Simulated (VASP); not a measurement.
# Bands of H-terminated Ge(111) along high-symmetry lines

H-terminated Ge(111) as a slab 21 Å thick, with a = 4.093 Å in the plane. These bands were computed with PBE in VASP (a plane-wave cutoff of 320 eV and 9 × 9 × 1 k-points). Dots are the computed points. Zero is the top of the valence band.

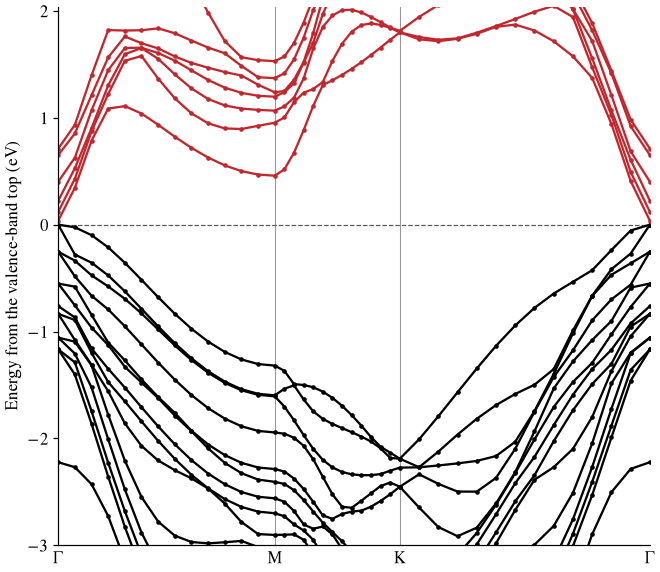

Both band edges lie at Γ on this path. The smallest gap on the path, 0.04 eV, is a vertical one to within 0.01 eV. A slab this thin needn't have the gap of the bulk. Spin–orbit coupling isn't included.

| point | highest filled (eV) | lowest empty (eV) | difference (eV) |
| --- | --- | --- | --- |
| Γ | 0.00 | 0.04 | 0.04 |
| M | −1.32 | 0.46 | 1.78 |
| K | −2.19 | 1.80 | 3.99 |

The run (VASP, SCF and bands, PBE, Ge6H, 14 atoms, k-mesh 9×9×1, cutoff 320 eV) took 63 s on 4 MPI ranks of Intel Xeon Platinum 8559C (Emerald Rapids), shared host.
